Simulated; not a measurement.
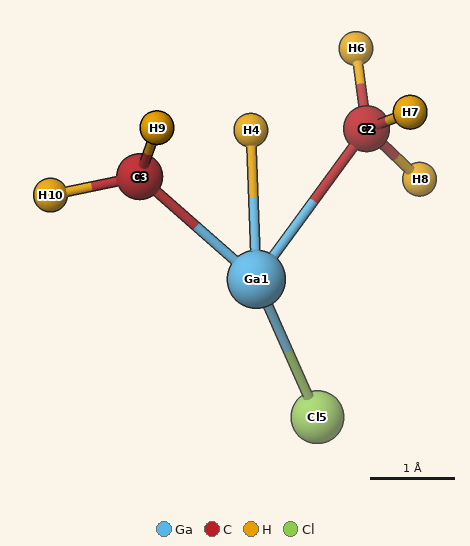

Figure 1. The structure as given in the input (ball-and-stick view, seen at a tilt; atoms are numbered from 1 in the order of the input). Sticks mark near contacts.

## What a change does: single-point calculation on C2H6ClGa

System: C2H6ClGa.
Method of run A: RKS B3LYP-D4/def2-TZVPP.

The geometry comes from this level: PBE0-D4/def2-TZVP. Text and figures count atoms from 1; the logs count them from 0 in places.

**Input, run A**
```yaml
crystal:
  periodic: [false, false, false]
  atoms:
    - {symbol: Ga, position_ang: [-0.503465, 0.513110, -0.982323]}
    - {symbol: C, position_ang: [0.913058, 0.489936, 0.781489]}
    - {symbol: C, position_ang: [-0.866728, -1.282890, -0.575122]}
    - {symbol: H, position_ang: [-0.070337, -0.437832, 0.503162]}
    - {symbol: Cl, position_ang: [-1.276143, 2.499664, -1.196170]}
    - {symbol: H, position_ang: [0.897097, 0.058326, 1.788137]}
    - {symbol: H, position_ang: [1.899720, 0.306335, 0.356472]}
    - {symbol: H, position_ang: [0.761945, 1.563320, 0.927159]}
    - {symbol: H, position_ang: [0.023176, -1.893134, -0.759329]}
    - {symbol: H, position_ang: [-1.778424, -1.817035, -0.843273]}
basis:
  gaussian: {orbitals: def2-TZVPP}
hamiltonian: {xc: {name: B3LYP}, dispersion: d4}
```

Launched with:
```bash
dft run in.yaml --threads 4 --pin off --events-out ev --progress --plain --max-ram 9574MiB
```

Hardware: 4 threads of Arm Neoverse V2, 23 GiB of memory available, shared host.

**Output (run A)**
```
Functional definition: B3LYP
  parameter a0 = 0.2
  parameter ax = 0.72
  parameter ac = 0.81
  exchange = (1 - a0 - ax)*slater_x + ax*b88_x + a0*exact_x
  correlation = (1 - ac)*vwn_rpa_c + ac*lyp_c
1430 factors; their error is unknown
mean field evaluation 1: about -67058.3553 eV, gradient 8.3e1 eV
mean field evaluation 2: about -67018.9140 eV, gradient 1.3e2 eV
mean field evaluation 4: about -67073.4022 eV, gradient 1.5e1 eV
mean field evaluation 8: about -67073.9380 eV, gradient 3.4e-1 eV
mean field evaluation 16: about -67074.1008 eV, gradient 1.2e-3 eV
mean field -67074.10079975 eV, -2464.9277399323 hartree, gradient 6.0e-5 eV, S^2 0.000000; 0 other end points of the search recorded, 0 dependent functions left out
reference -67074.10108022 eV, -2464.9277502396 hartree; 33, 33 occupied and 203, 203 virtual orbitals, 1430 factors
Total energy: -67074.44388410 eV, -2464.9403480496 hartree
```

The input of run B differs as follows (lines with − go, lines with + come):
```diff
-    - {symbol: Ga, position_ang: [-0.503465, 0.513110, -0.982323]}
-    - {symbol: C, position_ang: [0.913058, 0.489936, 0.781489]}
-    - {symbol: C, position_ang: [-0.866728, -1.282890, -0.575122]}
-    - {symbol: H, position_ang: [-0.070337, -0.437832, 0.503162]}
-    - {symbol: Cl, position_ang: [-1.276143, 2.499664, -1.196170]}
-    - {symbol: H, position_ang: [0.897097, 0.058326, 1.788137]}
-    - {symbol: H, position_ang: [1.899720, 0.306335, 0.356472]}
-    - {symbol: H, position_ang: [0.761945, 1.563320, 0.927159]}
-    - {symbol: H, position_ang: [0.023176, -1.893134, -0.759329]}
-    - {symbol: H, position_ang: [-1.778424, -1.817035, -0.843273]}
+    - {symbol: Ga, position_ang: [-0.218974, 0.371454, -0.280383]}
+    - {symbol: C, position_ang: [1.169603, 1.023037, 0.933064]}
+    - {symbol: C, position_ang: [-0.916309, -1.424994, -0.613216]}
+    - {symbol: H, position_ang: [-0.548453, -2.151217, 0.112591]}
+    - {symbol: Cl, position_ang: [-1.168316, 1.910360, -1.484569]}
+    - {symbol: H, position_ang: [0.826613, 0.936962, 1.967630]}
+    - {symbol: H, position_ang: [2.077710, 0.423417, 0.837882]}
+    - {symbol: H, position_ang: [1.403216, 2.067309, 0.728264]}
+    - {symbol: H, position_ang: [-0.617747, -1.747858, -1.613782]}
+    - {symbol: H, position_ang: [-2.007444, -1.408672, -0.587282]}
```

What does this change do to the results?

With the same method and basis, run B lies 86.2 kcal/mol lower.

**Output (run B)**
```
Functional definition: B3LYP
  parameter a0 = 0.2
  parameter ax = 0.72
  parameter ac = 0.81
  exchange = (1 - a0 - ax)*slater_x + ax*b88_x + a0*exact_x
  correlation = (1 - ac)*vwn_rpa_c + ac*lyp_c
1430 factors; their error is unknown
mean field evaluation 1: about -67063.8955 eV, gradient 8.2e1 eV
mean field evaluation 2: about -67055.1675 eV, gradient 9.9e1 eV
mean field evaluation 4: about -67077.6713 eV, gradient 4.9e0 eV
mean field evaluation 8: about -67077.7040 eV, gradient 4.9e-2 eV
mean field evaluation 16: about -67077.8647 eV, gradient 2.9e-5 eV
mean field -67077.86465886 eV, -2465.0660592035 hartree, gradient 2.9e-5 eV, S^2 0.000000; 0 other end points of the search recorded, 0 dependent functions left out
reference -67077.86494653 eV, -2465.0660697751 hartree; 33, 33 occupied and 203, 203 virtual orbitals, 1430 factors
Total energy: -67078.18324549 eV, -2465.0777670462 hartree
```

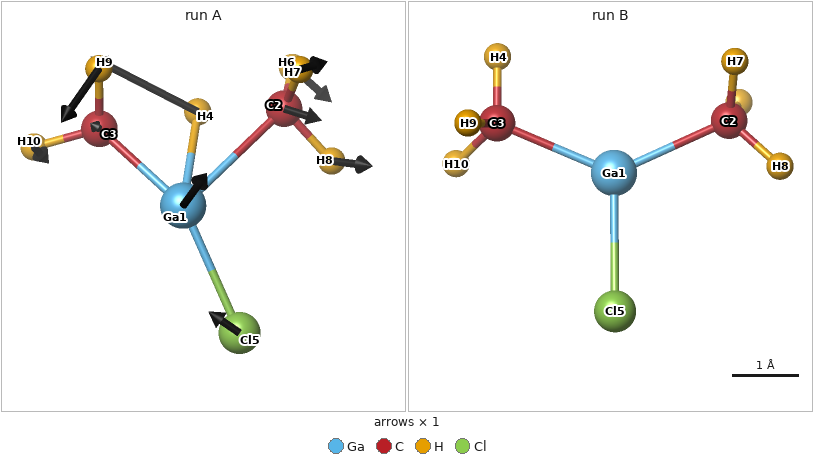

Figure 2. The two input geometries at one scale (ball-and-stick view, seen at a tilt). The black arrows on the first give the shifts of the atoms after the best rigid fit, at true length. The largest move after the best rigid fit is that of H4, 1.86 Å. Largest moves by element: H 1.86 Å, Ga 0.79 Å, C 0.61 Å, Cl 0.59 Å. Among the contacts that change: Ga1–H4 1.816 → 2.574 Å, C3–H4 1.585 → 1.091 Å, Ga1–C2 2.262 → 1.956 Å, Ga1–C3 1.877 → 1.956 Å.

**The two runs side by side**

```csv
quantity,run A,run B
outcome,converged,converged
total energy (hartree),−2464.940348,−2465.077767
basis functions,236,236
wall time (shared host),2.8 s,2.5 s
```
